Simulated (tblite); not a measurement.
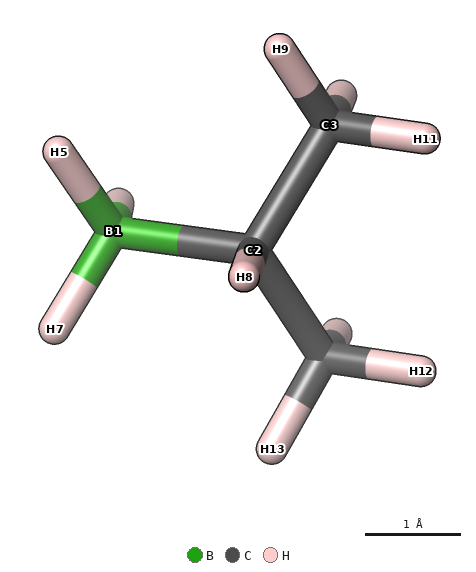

This is the input geometry for a relaxation of C₃H₁₀B (charge −1). Style: stick. Shown at a tilt.

Level of theory: GFN2-xTB geometry optimisation, gas phase in tblite 0.8.0.

```xyz
14

B    -0.0115    1.4231   -0.6447
C     0.0153    0.0927    0.2497
C     1.2720   -0.7518   -0.0611
C    -1.2557   -0.7312    0.0534
H     0.9596    2.0740   -0.4443
H    -0.0843    1.1419   -1.8034
H    -0.9713    2.0861   -0.3584
H     0.0811    0.4040    1.3297
H     2.1908   -0.1597    0.1187
H     1.2466   -1.0822   -1.1208
H     1.2953   -1.6475    0.5876
H    -1.2352   -1.6393    0.7180
H    -2.1557   -0.1388    0.3454
H    -1.3476   -1.0720   -0.9972
```

### Where does the relaxation end?

Over 23 geometry steps the energy falls by 3.55 kcal/mol. The atom that moves furthest after the best rigid fit is H5 (0.071 Å). By element the largest moves are H 0.071 Å, B 0.051 Å, C 0.044 Å. Near-neighbour distances that change, for instance: B1–C2 1.603 → 1.659 Å, B1–H5 1.186 → 1.226 Å, C4–H13 1.116 → 1.089 Å, B1–H7 1.201 → 1.227 Å. Among the angles between lasting bonds that change: C2–C4–H12 110.1° → 112.6°, H13–C4–H14 110.1° → 107.8°, C3–C2–C4 110.9° → 108.8°. Cost: 0.19 s on 1 thread of Intel(R) Xeon(R) Platinum 8375C CPU @ 2.90GHz (shared host).

Step by step:

```
step  E − E(0), kcal/mol
   0                0.00
   1               -1.64
   2               -2.89
   3               -3.14
   4               -3.31
   5               -3.37
   6               -3.42
   7               -3.46
   8               -3.49
   9               -3.51
  10               -3.52
  11               -3.52
  12               -3.52
  13               -3.53
  14               -3.53
  15               -3.54
  16               -3.54
  17               -3.55
  18               -3.55
  19               -3.55
  20               -3.55
  21               -3.55
  22               -3.55
  23               -3.55
```

The structure at the end:

```xyz
14

B    -0.0194    1.4687   -0.6668
C     0.0206    0.0930    0.2595
C     1.2441   -0.7690   -0.0422
C    -1.2349   -0.7572    0.0823
H     0.9912    2.1334   -0.4663
H    -0.0792    1.1787   -1.8558
H    -0.9995    2.1426   -0.3669
H     0.0753    0.3715    1.3248
H     2.1569   -0.1977    0.1223
H     1.2302   -1.0813   -1.0868
H     1.2882   -1.6745    0.5819
H    -1.2241   -1.6634    0.7073
H    -2.1210   -0.1774    0.3377
H    -1.3290   -1.0679   -0.9586
```

After the run, drawn alike:

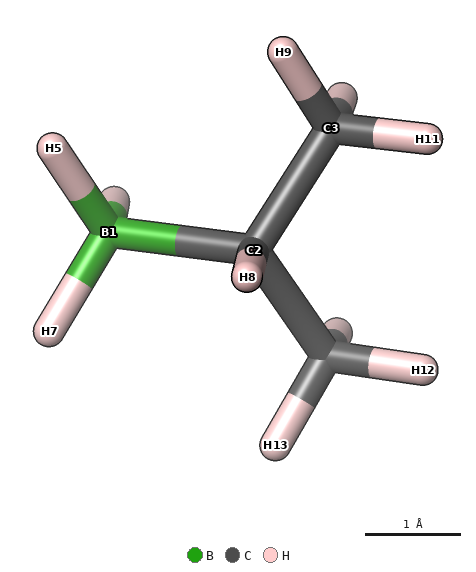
